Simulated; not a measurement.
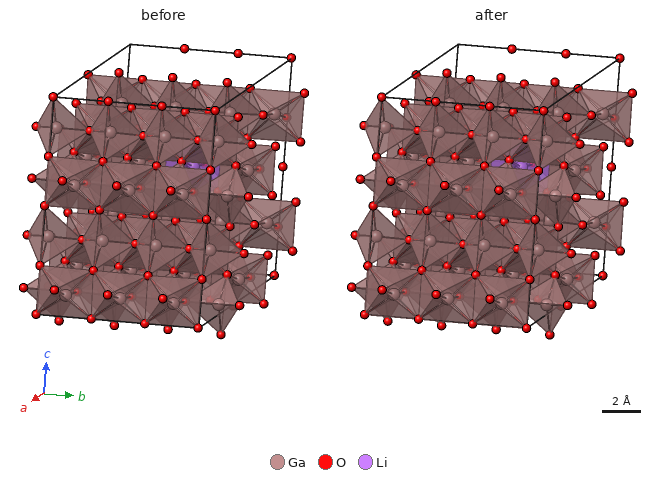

The structure of a defect cell of composition Ga$_{47}$O$_{72}$Li (cell charge −2) before (left) and after (right) a relaxation, at one scale.

Style: polyhedral. Shown: the cell of the calculation (origin shifted), slightly off an axis.

Theory: DFT, PBEsol, PAW, plane waves. Set-up: plane-wave cutoff 420 eV; k-point mesh 1 × 1 × 1; mesh shifted by (0.25, 0.25, 0.25); no spin polarisation; atoms relaxed in a fixed cell; force threshold 0.03 eV/Å; at most 80 steps.

What changed between the two?

Answer. The atom that moves furthest is an O atom (0.18 Å along [3 −3 −1]). By element the largest moves are O 0.18 Å, Ga 0.09 Å, Li 0.05 Å. The cell doesn't change. Some distances before and after: Li–O 2.094 → 2.237 Å, Ga–O 2.121 → 1.991 Å, Li–O 1.917 → 2.037 Å, Li–O 1.994 → 2.112 Å. Among the angles between lasting bonds that change: O–Ga–O 80.1° → 89.3°, Ga–O–Li 123.3° → 114.2°, O–Ga–O 80.6° → 89.3°. After 4 geometry steps the energy has fallen by 2.302 eV per cell of the calculation. The largest force component goes from 2.3 to 0.025 eV/Å.

Limits of the set-up: the cell is charged, on a uniform background, and energies carry no finite-size correction.

The PBEsol relaxation behind this (120 atoms in its input) took 12 s on one NVIDIA GB300 GPU, with 8 threads of Arm Neoverse V2. The command was `dft run in.yaml --threads 8 --pin off --max-ram 118750MiB --runs-dir r --events-out ev --progress --plain --backend cuda --devices 0,`. The host was shared, and the program was a development build.
